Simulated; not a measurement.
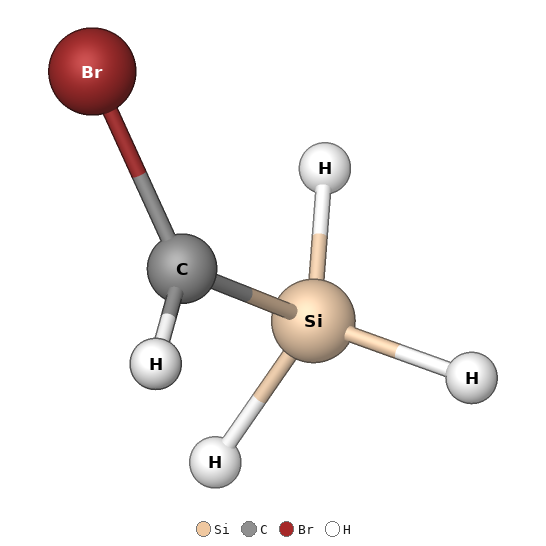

Charge +1, singlet. The computed structure is the end point of a PBE0-D4/def2-TZVP optimisation. No frequency run is at hand to confirm it as a minimum. Method: RKS r2SCAN-D4/def2-TZVPP.

Computed properties:

The species is CH4BrSi(+).
- dispersion correction: −2.6 kJ/mol

Time and hardware: the r2SCAN-D4/def2-TZVPP run behind this (7 atoms in its input) took 3.9 s of wall time on 2 threads of Arm Neoverse V2. The host was shared, and the program was a development build.
